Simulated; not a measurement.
## Electronic structure of CH7NSi2 in real space

The calculation's input:

```
crystal:
  periodic: [false, false, false]
  atoms:
    - symbol: C
      position_ang: [-2.107328, -1.224342, 0.347767]
    - symbol: N
      position_ang: [-1.065908, 1.099715, 0.508563]
    - symbol: Si
      position_ang: [-0.355491, -0.484625, 0.254733]
    - symbol: Si
      position_ang: [-2.730557, 0.554762, 0.614508]
    - symbol: H
      position_ang: [-2.278976, -1.908769, 1.191974]
    - symbol: H
      position_ang: [-2.458433, -1.706618, -0.576738]
    - symbol: H
      position_ang: [0.344991, -0.660675, -1.054579]
    - symbol: H
      position_ang: [0.586782, -0.933599, 1.325482]
    - symbol: H
      position_ang: [-0.652394, 2.022516, 0.572414]
    - symbol: H
      position_ang: [-3.637144, 1.082003, -0.451365]
    - symbol: H
      position_ang: [-3.396502, 0.809584, 1.928868]
basis:
  gaussian: {orbitals: def2-TZVPD}
hamiltonian: {xc: pbe0}
output: {forces: true, orbitals: {seedname: orbitals}}
```

Run with:

```sh
dft run input.yaml --threads 2 --pin off --max-ram 4350MiB --events-out events.jsonl --progress --plain --runs-dir runs
```

Geometry: B3LYP-D3(BJ)/def2-SVP.

Theory: isolated molecule in a Gaussian basis; Kohn-Sham density functional theory, functional PBE0.

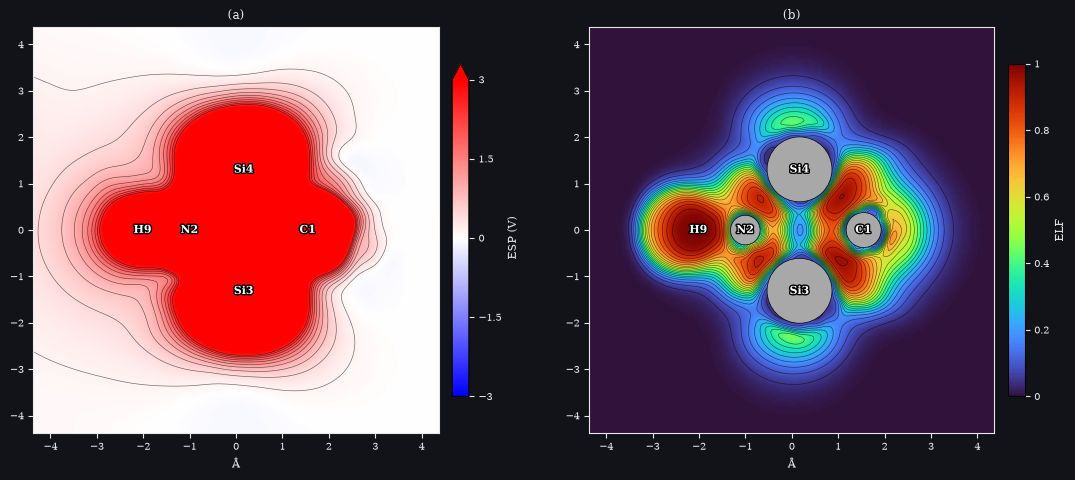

Figure 1. (a) electrostatic potential; (b) electron localisation function on the plane of atoms C1, Si3 and N2. Grey discs cover the atomic cores in the ELF map.

Interpret the plot.

Answer. Atoms in the plane: C, N, Si and H. Si–N (1.75 Å): the ELF peaks at about 0.90 between the atoms: a polar covalent bond. C–Si (1.90 Å): the ELF peaks at about 0.95 between the atoms, as expected for localised, covalent bonding. N–H (1.01 Å): the ELF climbs to about 1 towards the hydrogen, as it does in any bond to H (a covalent bond by its length). The potential has no marked negative region in this plane.

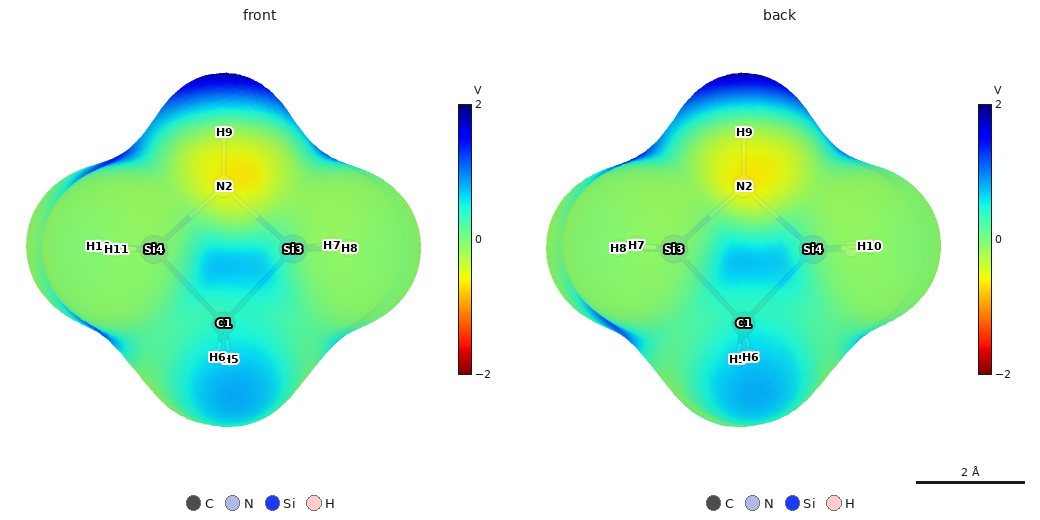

Figure 2. The molecular electrostatic potential painted on the density surface at 0.002 e/bohr³, seen from the front and from behind; red is negative and blue positive.

Which sites attract a positive test charge, and which a negative one?

Answer. A positive charge is drawn to the negative regions and a negative charge to the positive ones. The most negative region (about −0.6 V) lies over N2, the most positive (about +1.8 V) over H9.

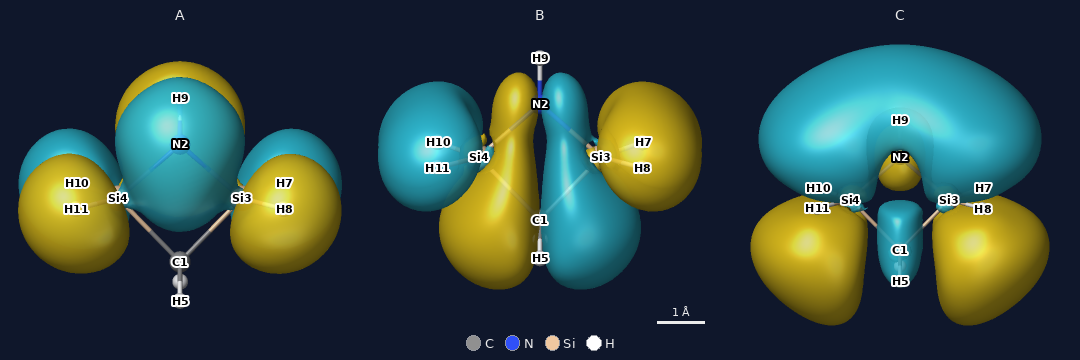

Figure 3. Three frontier orbitals at ±0.04 Å⁻³ᐟ² (yellow and cyan are the two phases), in no order.

Which picture is the HOMO−1, the HOMO and the LUMO?

Answer. B is the HOMO−1 (−8.07 eV). By Hirshfeld shares it lies mainly on C1 (about 40 %), Si3 (about 20 %) and Si4 (about 20 %). A is the HOMO (−7.34 eV). It lies mainly on N2 (about 50 %), Si3 (about 10 %) and Si4 (about 10 %). C is the LUMO (−0.46 eV). Its weight (Hirshfeld) is mainly on Si4 (about 30 %), Si3 (about 30 %), H9 (about 10 %) and N2 (about 5 %).

What is the HOMO–LUMO gap?

Answer. 6.88 eV between the orbital energies.

Timing: the run behind this (11 atoms in its input) took 8.1 s on 2 threads of Intel Xeon Platinum 8375C (Ice Lake). The host was shared with other jobs. The program was a development build.
